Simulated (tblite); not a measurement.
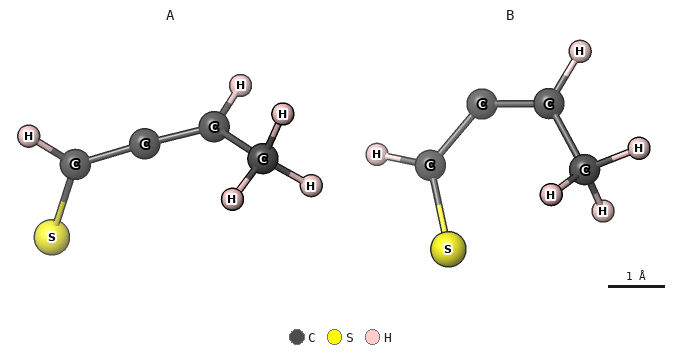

Two geometries of C₄H₅S (multiplicity 2), drawn at one scale. One is the start of a relaxation, the other its converged end. Style: ball-and-stick. Shown at a tilt.

All numbers below come from GFN2-xTB geometry optimisation, gas phase in tblite. 

**Which geometry has the lower energy?**

Structure A is the relaxed one. The atom that moves furthest after the best rigid fit is the S atom (1.91 Å). Largest moves by element: S 1.91 Å, H 1.14 Å, C 0.73 Å. Some distances before and after: C–C 1.436 → 1.314 Å, C–S 1.644 → 1.722 Å, C–H 1.138 → 1.089 Å, C–C 1.314 → 1.293 Å. Among the angles between lasting bonds that change: C–C–C 127.6° → 177.0°, C–C–H 116.4° → 121.7°, S–C–H 119.7° → 115.4°. Among other motions, groups turn about C–C by about 50°. The energy falls by 31.1 kcal/mol in 85 geometry steps. The run took 0.37 s on 1 thread of Arm Neoverse V1, on a shared host.
